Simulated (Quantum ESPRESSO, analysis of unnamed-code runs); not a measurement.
# Si (Fd-3m):O_i (0), one setting at a time (Quantum ESPRESSO)

How far must the settings be pushed before the highest mode of the displaced atoms of O_i (0) in Si (Fd-3m) settles, and what does each step cost?

Plane-wave DFT in Quantum ESPRESSO 7.5 at the zone centre of each supercell, on GBRV ultrasoft potentials unless a row says otherwise, each set-up with its own host cell. After a relaxation a few atoms at the defect (those nearest to its light atom or its centre) are displaced by ±0.015 Å, the others held, and the harmonic modes are solved from the forces. Times come from shared hosts of several kinds and count the displaced-atom runs alone. These are calculated values, not measurements.

Starting site of the defect: bond centre. In the base set-up the atom that carries the highest mode (O) ends with Si at 1.63, Si at 1.63, Si at 2.86, Si at 2.87 and Si at 3.09 Å as nearest neighbours. The structures are local minima reached from one kind of start; other sites or distortions can lie lower, and none is compared here.

### Step 1. Size of the cell

Images of the defect overlap, and the zone centre samples the host's bands coarsely; both fade as cells grow, though unevenly, since the sampling depends on the cell's shape. All at LDA, 45 Ry.

```
host atoms (repeat)  highest modes (cm⁻¹)  highest lies on  atoms displaced  wall time × threads  note
         32 (9.4 Å)        1004, 591, 460  O33, share 0.79                5           13 min × 4      
        54 (11.5 Å)    1034, 604, 485 (2)  O55, share 0.79                5           19 min × 4      
        64 (10.8 Å)    1067, 602, 480 (2)  O65, share 0.79                5           30 min × 4
```

Over cells of 32 to 64 atoms the highest mode of the displaced atoms lies between 1004 and 1067 cm⁻¹, ends at 1067 and is still moving by 34 cm⁻¹ between the last two steps.

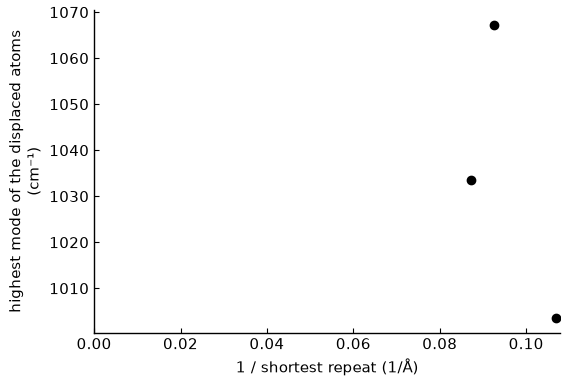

The highest mode of the displaced atoms against the inverse repeat of the cell.

### Step 2. Plane-wave cutoff

Host cell and all else are run anew at each cutoff; differences of energies settle sooner than total energies. 64 host atoms, LDA.

```
cutoff (Ry), host volume an atom (Å³)  highest modes (cm⁻¹)  highest lies on  atoms displaced  wall time × threads  note
                           25 (19.69)    1062, 601, 480 (2)  O65, share 0.79                5          9.8 min × 4      
                           31 (19.69)    1066, 602, 480 (2)  O65, share 0.79                5           19 min × 4      
                           38 (19.69)    1067, 602, 480 (2)  O65, share 0.79                5           19 min × 4      
                           45 (19.69)    1067, 602, 480 (2)  O65, share 0.79                5           30 min × 4      
                           58 (19.69)    1068, 602, 480 (2)  O65, share 0.79                5           42 min × 4
```

Against the cutoff it is within about 10 cm⁻¹ of the last value from 25 Ry on. The lowest cutoff compared, 25 Ry, is off by 5 cm⁻¹.

### Step 3. Functional

Each functional has its own host cell and relaxed structures. 64 host atoms.

```
functional  highest modes (cm⁻¹)  highest lies on  atoms displaced  wall time × threads  note
       PBE    1060, 586, 470 (2)  O65, share 0.80                5           32 min × 4      
       LDA    1067, 602, 480 (2)  O65, share 0.79                5           30 min × 4
```

The functionals span 8 cm⁻¹, from PBE (1060) to LDA (1067).

### Step 4. Potentials

Other sets of potentials, each at the cutoff given and in its own relaxed host cell, with the same functional (LDA, in another of its fits) and 64 host atoms.

```
potentials (cutoff in Ry; host volume an atom, Å³)  highest modes (cm⁻¹)  highest lies on  atoms displaced  wall time × threads  note
      PseudoDojo 0.4.1 SR LDA standard (84; 19.62)    1076, 602, 480 (2)  O65, share 0.79                5           39 min × 4      
                           JTH 2.0 LDA (36; 19.70)    1078, 601, 480 (2)  O65, share 0.79                5           11 min × 4      
                              GBRV 1.5 (45; 19.69)    1067, 602, 480 (2)  O65, share 0.79                5           30 min × 4
```

In the highest mode of the displaced atoms the rows differ by up to 11 cm⁻¹. The cutoffs of the other sets were not varied, so one may be too low; that error, in the host cell too, is part of the difference.

### Step 5. What came out

```yaml
highest_mode_of_the_displaced_atoms_largest_cell_compared_64_atoms_lda: 1067 cm⁻¹
spread_over_the_cutoffs: 5 cm⁻¹
spread_over_these_functionals: 8 cm⁻¹
spread_over_the_potentials_at_these_cutoffs: 11 cm⁻¹
```

In words: Among the rows shown, the highest mode of the displaced atoms spans, largest first: the cell (size and shape) (64 cm⁻¹), the potentials with their cutoffs (11 cm⁻¹), the local or semilocal functional (8 cm⁻¹) and the cutoff (5 cm⁻¹). Each range rests on a few rows, one of which can set it, so near ranges are not ranked by this. Harmonic modes with the far atoms held; a number in brackets behind a mode counts modes that lie together (within 0.3 cm⁻¹, 1.3 in Quantum ESPRESSO). The modes aren't set against the host's spectrum here; a mode inside it is discrete only because the far atoms are held. 1 more set-up of this series ran and is not shown (cell of 128 atoms): failed, did not pass the tests of state used here, repeated a row, stood alone in its kind, or finished and is held back. With them the ranges can be wider and the order can change.

Wall times in the study that this comes from, which may hold more runs than are used here (Quantum ESPRESSO's pw.x), on shared hosts:

| run | level | formula | atoms | k-mesh | cutoff | hardware | runs | wall time |
| --- | --- | --- | --- | --- | --- | --- | --- | --- |
| cell relaxation | LDA | Si | 2 | 7×7×7 | 340.1 eV to 612.3 eV | 4 MPI ranks of Arm Neoverse V2 | 3 | 2.5 to 4.6 s each |
| relaxation of atoms | LDA | Si64O | 65 | – | 340.1 eV to 517 eV | 4 MPI ranks of Arm Neoverse V2 | 2 | 6.3 to 12 min each |
| SCF | LDA | Si64O | 65 | – | 340.1 eV to 517 eV | 4 MPI ranks of Arm Neoverse V2 | 60 | 19 to 41 s each |
| cell relaxation | LDA | Si | 2 | 7×7×7 | 421.8 eV to 789.1 eV | 4 MPI ranks of Arm Neoverse V1 | 5 | 2.9 to 9.2 s each |
| relaxation of atoms | LDA | Si64O | 65 | – | 421.8 eV to 1142.9 eV | 4 MPI ranks of Arm Neoverse V1 | 5 | 8.1 to 28 min each |
| SCF | LDA | Si64O | 65 | – | 421.8 eV to 1142.9 eV | 4 MPI ranks of Arm Neoverse V1 | 150 | 21 to 92 s each |
| relaxation of atoms | LDA | Si54O | 55 | – | 612.3 eV | 4 MPI ranks of Arm Neoverse V2 | 1 | 14 min |
| SCF | LDA | Si54O | 55 | – | 612.3 eV | 4 MPI ranks of Arm Neoverse V2 | 30 | 35 to 41 s each |
| cell relaxation | PBE | Si | 2 | 7×7×7 | 612.3 eV | 4 MPI ranks of Arm Neoverse V1 | 1 | 7.8 s |
| relaxation of atoms | PBE | Si64O | 65 | – | 612.3 eV | 4 MPI ranks of Arm Neoverse V1 | 1 | 24 min |
| SCF | PBE | Si64O | 65 | – | 612.3 eV | 4 MPI ranks of Arm Neoverse V1 | 30 | 61 to 67 s each |
| cell relaxation | LDA | Si | 2 | 7×7×7 | 612.3 eV | 4 MPI ranks of Arm Neoverse N1 | 1 | 10 s |
| relaxation of atoms | LDA | Si32O | 33 | – | 612.3 eV | 4 MPI ranks of Arm Neoverse N1 | 1 | 15 min |
| SCF | LDA | Si32O | 33 | – | 612.3 eV | 4 MPI ranks of Arm Neoverse N1 | 30 | 25 to 28 s each |

[Logs are printed without paths, hosts, clocks, repeated set-up lines and the standing remarks that a program may print on its own settings, such as how far it seeks lower states.]

[Hosts, paths, dates, database ids (printed as entryN), source tags and the programs' standing remarks are cut or masked in the printed files.]
